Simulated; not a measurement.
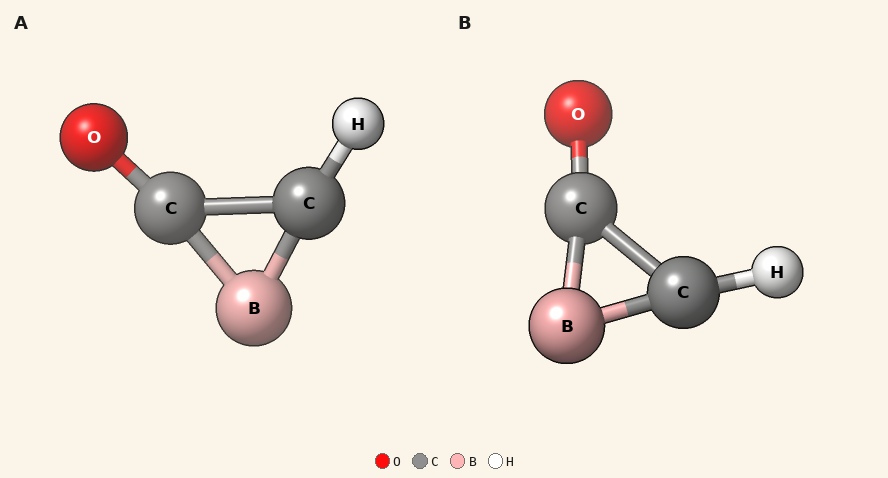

Atoms fade into the background with distance from the viewer. The computed structure is the end point of a PBE-D4/def2-SVP optimisation. No frequency run is at hand to confirm it as a minimum.

### How are A and B related: the same structure turned, mirror images, conformers, diastereomers or constitutional isomers?

They are the same structure, C2HBO, seen from two directions. With point group Cs it is achiral, so its mirror image would be the same too.

The run behind this (5 atoms in its input) took 7 s of wall time on 2 threads of Arm Neoverse V2. The host was shared, and the program was a development build.
